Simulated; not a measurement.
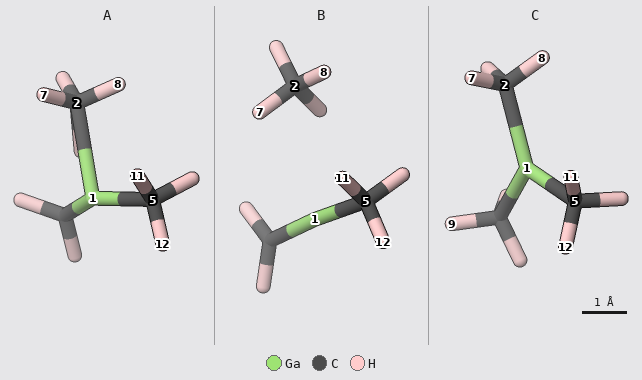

Three geometries of C$_{3}$H$_{9}$Ga: a saddle point and the two minima that it joins, in shuffled order. The picture is a stick view, seen from a free direction. Sticks join atoms that are closer than about 1.2 times the sum of their covalent radii (a little more with hydrogen).

Stationary points at PBE0-D4/def2-TZVP, single-point energies with CCSD(T)/CBS, BHLYP-D4, wB97X-V, CAM-B3LYP-D4, B3LYP-D4, wB97M-V (def2-TZVPP where no basis is named). The energies are electronic, without zero-point or thermal terms, and both ends are the minima reached downhill from the saddle, with any fragments still in contact. CCSD(T)/CBS stands for a frozen-core estimate: MP2 correlation extrapolated from def2-TZVPP and def2-QZVPP, CCSD(T) minus MP2 from the smaller set.

> Which frame is the transition state, what reaction does it lead through, and what barrier is to be expected?

Frame A is the saddle point. Counted by bonded pieces, C holds C₃H₉Ga and B holds CH₄ + C₂H₅Ga. From C over the saddle to B, a bond forms: C–H (3.59 → 1.41 → 1.09 Å). Bonds break: C–Ga (1.98 → 2.28 → 3.12 Å), C–H (1.09 → 1.56 → 3.22 Å). The saddle has one imaginary mode, 1600i cm⁻¹. With CCSD(T)/CBS the barrier is 3.48 eV from C and 1.39 eV from B, and B lies 2.09 eV above C.

| level | barrier from C (eV) | barrier from B (eV) | B less C (eV) |
| --- | --- | --- | --- |
| CCSD(T)/CBS | 3.48 | 1.39 | 2.09 |
| BHLYP-D4 | 3.78 | 1.56 | 2.21 |
| wB97X-V | 3.67 | 1.43 | 2.23 |
| CAM-B3LYP-D4 | 3.61 | 1.46 | 2.14 |
| B3LYP-D4 | 3.44 | 1.42 | 2.02 |
| wB97M-V | 3.56 | 1.41 | 2.15 |

Against CCSD(T)/CBS, B3LYP-D4 comes closest on the barrier from C (−0.04 eV) and BHLYP-D4 misses most (+0.30 eV).

Wall-clock times with 13 atoms in the input, where recorded: BHLYP-D4/def2-TZVPP (3 runs), 1.7 to 2.2 s each; B3LYP-D4/def2-TZVPP (3 runs), 1.8 to 2.3 s each; CAM-B3LYP-D4/def2-TZVPP (3 runs), 1.9 to 2.7 s each; wB97X-V/def2-TZVPP (3 runs), 4.2 to 4.8 s each; wB97M-V/def2-TZVPP (3 runs), 3.9 to 5.5 s each; PBE0-D4/def2-TZVP vibrational analysis (3 runs), 94 s to 2.2 min each. They ran on 8 threads of Intel Xeon Platinum 8488C. This isn't a like-for-like benchmark. The hosts were shared, and the program was a development build.
